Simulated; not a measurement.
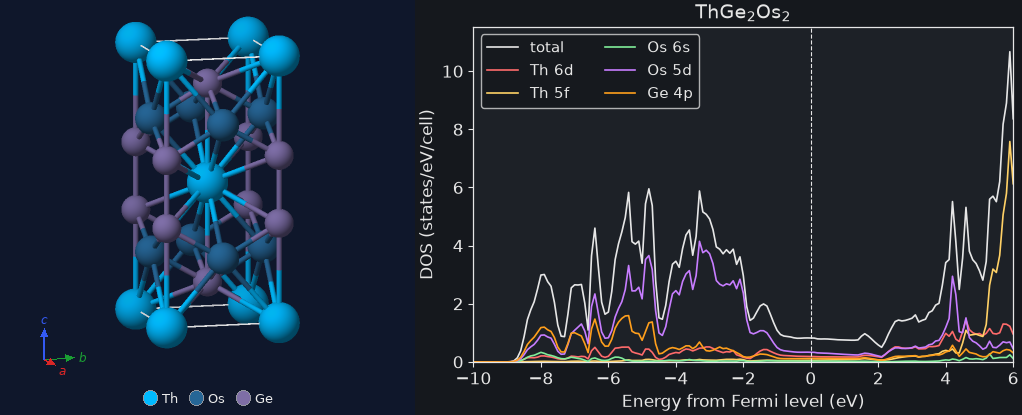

Write a caption that states what the plot shows.

Density of states of ThGe₂Os₂, space group I4/mmm (No. 139), 5 atoms in the cell, ThCr2Si2 type, beside the structure. Method: DFT PBE0 form with exact-exchange fraction 0.5, scalar-relativistic, plane waves, PAW, no spin polarisation, 6×6×6 k mesh, 420 eV cutoff, Gaussian smearing of 0.05 eV. Energies are counted from the Fermi level. The partial curves are projected on Löwdin-orthogonalised atomic shells.

It is a metal. The density of states at the Fermi level is about 0.82 per eV and cell (mean within 0.25 eV), or 0.16 per atom. By projected weight, the states within 0.3 eV of the Fermi level are Os 5d (45 %), Th 6d (25 %) and Ge 4p (15 %).

The atoms aren't at rest in this cell (largest force 1.0 eV/Å), so the relaxed material can differ. Spin-orbit coupling is left out, which matters for Th and Os.

Time and hardware: the run behind this (5 atoms in its input) took 2.1 min of wall time on 8 threads of Arm Neoverse V1, with a peak memory of 4.9 GiB. The host was shared, so the time is rough. The program was a development build.
